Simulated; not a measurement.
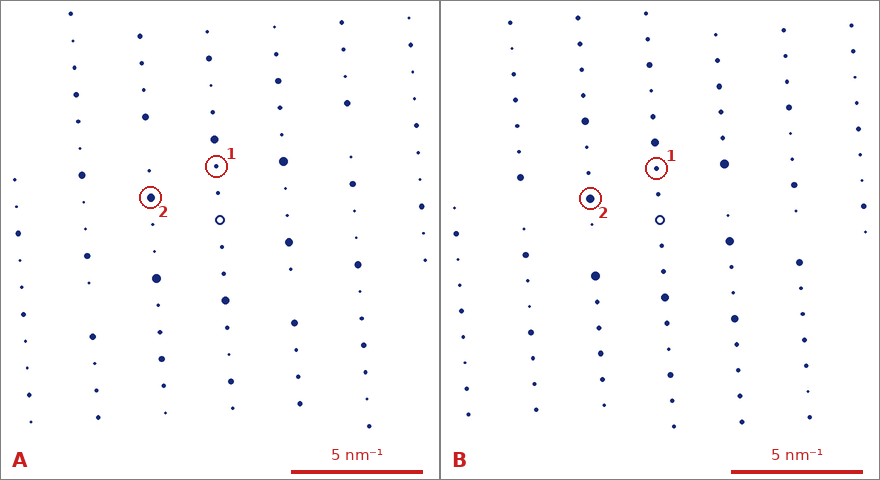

Kinematic electron diffraction patterns (200 kV, B = 0.5 Å², same scale) along [100] of the run's own cell, for the start and the end of one relaxation of Cs3O2 with DFT PBE, scalar-relativistic, plane waves, PAW. k mesh 12×12×4. The start is a generated model structure, and the relaxation ends in the nearest stationary point of its symmetry, not necessarily the ground state. Spot 1 is 0 0 -2 and spot 2 is 0 1 -1 in both.

Start structure:

```yaml
crystal:
  lattice:
    - [4.45724, 0.00000, 0.00000]
    - [-2.22862, 3.86008, 0.00000]
    - [0.00000, 0.00000, 9.65103]
  atoms:
    - { symbol: Cs, position: [0.00000, 0.00000, 0.00000] }
    - { symbol: Cs, position: [0.33333, 0.66667, 0.68151] }
    - { symbol: Cs, position: [0.66667, 0.33333, 0.31849] }
    - { symbol: O, position: [0.33333, 0.66667, 0.20325] }
    - { symbol: O, position: [0.66667, 0.33333, 0.79675] }
```

Which pattern belongs to the start structure, and which to the relaxed one?

A is the start: its cell gives d(1) = 4.826 Å, d(2) = 3.584 Å and an angle of 68.2°. B is the relaxed structure, with d(1) = 5.029 Å (+4.2 %), d(2) = 3.573 Å (-0.3 %) and 69.2°.

Name reflections whose intensity changes strongly on relaxation.

0 0 4 goes from 4.8 to 9.7 % of the strongest spot; 0 1 6 goes from 4.5 to 8.9 % of the strongest spot.

Summarise the relaxation behind the change.

The volume changed by +2.2 % to 33.93 Å³ an atom; with the mean shift removed, the atoms moved by up to 0.08 Å relative to the cell; the space group stayed P-3m1 (No. 164); the free energy fell by 1 meV an atom. Relaxed cell: a = 4.413 Å, b = 4.413 Å, c = 10.059 Å, α = 90.00°, β = 90.00°, γ = 120.00°.

Timing: the PBE cell relaxation behind this (5 atoms in its input) took 6.5 min of wall time on one thread of Arm Neoverse V2, with a peak memory of 0.72 GiB. The command was `dft run input.yaml --threads 1 --pin off --max-ram 2560MiB --backend cpu --events-out ev --progress --plain --runs-dir out`. The host was shared, so the time is rough. The program was a development build.
